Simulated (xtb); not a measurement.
# C3H4OS (SMILES O=[SH]C1=CC1) at GFN0-xTB

What is the vertical singlet–triplet gap of C3H4OS at GFN0-xTB? 

The results are computed with xtb 6.7.1.

14 further runs of the same task are left out: 14 set aside as unsound or not needed.

## (1) The system as given

The species is C3H4OS (9 atoms), meant as a singlet with charge 0. As SMILES, `O=[SH]C1=CC1`. Geometry: relaxed at GFN2-xTB. This is one conformer, not always the lowest.

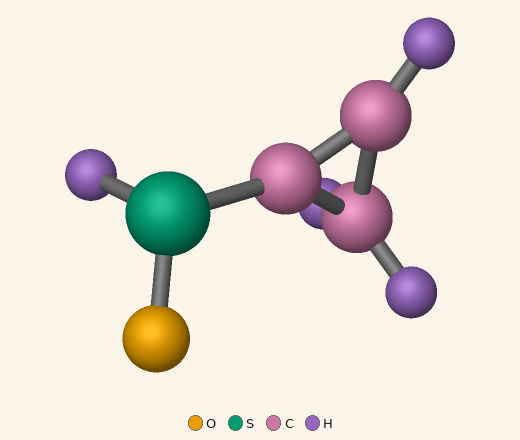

Viewed from a chosen angle; oxygen amber, sulfur teal, carbon pink, hydrogen purple.

## (2) Energy and gradient at GFN0-xTB

Input file in.coord:

```
$coord angs
    -2.1592500     0.3848000     1.4352900  O
    -0.8832000     1.0848600     1.3766900  S
     0.1770100     0.1562200     0.2797800  C
     1.3532800    -0.3057000    -0.0311900  C
     0.2183000    -0.8018500    -0.8835300  C
    -1.0540500     2.0555900     0.3442500  H
     2.4035300    -0.3439800     0.1203500  H
     0.0903300    -0.4164800    -1.8891300  H
    -0.1459500    -1.8134600    -0.7525000  H
$end
```

Command:

```sh
$ xtb in.coord --grad --gfn 0 > out.txt
```

Standard output:

```text
* xtb version 6.7.1
[...]
          :  # basis functions                  34          :
[...]
          :  # electrons                        28          :
[...]
 Zeroth order Hamiltonian       ...        0 min,  0.000 sec ( 17.179%)
[...]
         ::                     SUMMARY                     ::
         :::::::::::::::::::::::::::::::::::::::::::::::::::::
         :: total energy             -14.941538001547 Eh    ::
         :: gradient norm              0.039645824838 Eh/a0 ::
         :: HOMO-LUMO gap              3.788052186142 eV    ::
         ::.................................................::
         :: H0 energy                -15.073722115038 Eh    ::
         :: repulsion energy           0.180335508441 Eh    ::
         :: electrostat energy        -0.045799590120 Eh    ::
         :: -> Gsolv                   0.000000000000 Eh    ::
         ::    -> Gsasa                0.000000000000 Eh    ::
         ::    -> Gshift               0.000000000000 Eh    ::
         :: dispersion energy         -0.002351804830 Eh    ::
         :: short-range corr.         -0.000000000000 Eh    ::
         :: add. restraining           0.000000000000 Eh    ::
         :: total charge               0.000000000000 e     ::
         :::::::::::::::::::::::::::::::::::::::::::::::::::::
[...]
        14        2.0000           -0.4052970             -11.0287 (HOMO)
        15                         -0.2660886              -7.2406 (LUMO)
[...]
     #   Z          covCN         q      C6AA      α(0)
     1   8          0.860    -0.477    23.202     6.463
     2  16          2.744     0.359   124.956    18.847
     3   6          2.929    -0.036    30.445     9.020
     4   6          2.887    -0.168    34.105     9.544
     5   6          3.804    -0.073    24.506     7.134
     6   1          0.911     0.043     2.406     2.426
     7   1          0.927     0.138     1.473     1.898
     8   1          0.925     0.099     1.794     2.094
     9   1          0.925     0.114     1.665     2.018
[...]
     #   Z sym  total        # sym  WBO       # sym  WBO       # sym  WBO
 ---------------------------------------------------------------------------
     1   8      1.920 --     2      1.765
     2  16      3.732 --     1      1.765     3      0.964     6      0.899
     3   6      3.918 --     4      1.937     2      0.964     5      0.917
     4   6      3.961 --     3      1.937     7      0.967     5      0.954
     5   6      3.902 --     9      0.975     8      0.975     4      0.954
                             3      0.917
     6   1      0.986 --     2      0.899
     7   1      0.990 --     4      0.967
     8   1      0.994 --     5      0.975
     9   1      0.994 --     5      0.975
 ---------------------------------------------------------------------------
[...]
          | TOTAL ENERGY              -14.941538001547 Eh   |
          | GRADIENT NORM               0.039645824838 Eh/α |
          | HOMO-LUMO GAP               3.788052186142 eV   |
           -------------------------------------------------
[...]
```

Standard error:

```text
normal termination of xtb
```

Wall time 0.022 s (1 thread of Arm Neoverse V2, shared host).

## (3) The triplet

Input file .CHRG:

```
0
```

Input file .UHF:

```
2
```

Input file struc.tmol:

```
$coord
     -4.080391134598      0.727166612756      2.712305009414  o
     -1.669006113269      2.050088283562      2.601567058511  s
      0.334500421320      0.295213015189      0.528707575148  c
      2.557328569934     -0.577689276298     -0.058940557827  c
      0.412527213006     -1.515276893031     -1.669629722891  c
     -1.991865821662      3.884502124519      0.650538218402  h
      4.542013432322     -0.650027992349      0.227428539099  h
      0.170698960837     -0.787033136384     -3.569938313814  h
     -0.275805527889     -3.426942737964     -1.422018908781  h
$end
```

Command:

```sh
$ xtb struc.tmol --grad --gfn 0 --json -P 1 > struc.out
```

Standard output, shortened:

```text
* xtb version 6.7.1
[...]
          :  # basis functions                  34          :
[...]
          :  # electrons                        28          :
[...]
 Zeroth order Hamiltonian       ...        0 min,  0.000 sec ( 17.024%)
[...]
         ::                     SUMMARY                     ::
         :::::::::::::::::::::::::::::::::::::::::::::::::::::
         :: total energy             -14.802329704367 Eh    ::
         :: gradient norm              0.185974389585 Eh/a0 ::
         :: HOMO-LUMO gap              1.409513756884 eV    ::
         ::.................................................::
         :: H0 energy                -14.934513817853 Eh    ::
         :: repulsion energy           0.180335508436 Eh    ::
         :: electrostat energy        -0.045799590120 Eh    ::
         :: -> Gsolv                   0.000000000000 Eh    ::
         ::    -> Gsasa                0.000000000000 Eh    ::
         ::    -> Gshift               0.000000000000 Eh    ::
         :: dispersion energy         -0.002351804830 Eh    ::
         :: short-range corr.         -0.000000000000 Eh    ::
         :: add. restraining           0.000000000000 Eh    ::
         :: total charge              -0.000000000000 e     ::
         :::::::::::::::::::::::::::::::::::::::::::::::::::::
[...]
        15        1.0000           -0.2660886              -7.2406 (HOMO)
        16                         -0.2142900              -5.8311 (LUMO)
[...]
          | TOTAL ENERGY              -14.802329704367 Eh   |
          | GRADIENT NORM               0.185974389585 Eh/α |
          | HOMO-LUMO GAP               1.409513756884 eV   |
           -------------------------------------------------
[...]
```

Standard error:

```text
normal termination of xtb
```

Run time: 0.022 s. Hardware: 1 thread of Arm Neoverse V2, shared host.

## (4) Outcome

Level: GFN0-xTB.

```
                                        quantity         value
                           singlet: total energy  -14.94154 Eh
                          singlet: dipole moment        4.06 D
                            singlet: HOMO energy     -11.03 eV
                            singlet: LUMO energy      -7.24 eV
                          singlet: HOMO–LUMO gap       3.79 eV
                      singlet: dispersion energy  -6.17 kJ/mol
               singlet: largest force on an atom    1.456 eV/Å
         singlet: mean polarisability (D4 model)    59.4 bohr³
                           triplet: total energy  -14.80233 Eh
                          triplet: dipole moment        6.58 D
            triplet: HOMO energy (partly filled)      -7.24 eV
                            triplet: LUMO energy      -5.83 eV
                      triplet: dispersion energy  -6.17 kJ/mol
               triplet: largest force on an atom    6.970 eV/Å
         triplet: mean polarisability (D4 model)    59.4 bohr³
vertical energy of the triplet above the singlet      3.788 eV
```

In words: The method runs without spin polarisation, so open shells lack the exchange term that lowers high spin: such gaps come out too high and can have the wrong sign. The largest force (singlet) is 1.46 eV/Å: the shape isn't a stationary point for this species at this level. At this shape the triplet lies 3.79 eV (365 kJ/mol) above the singlet.
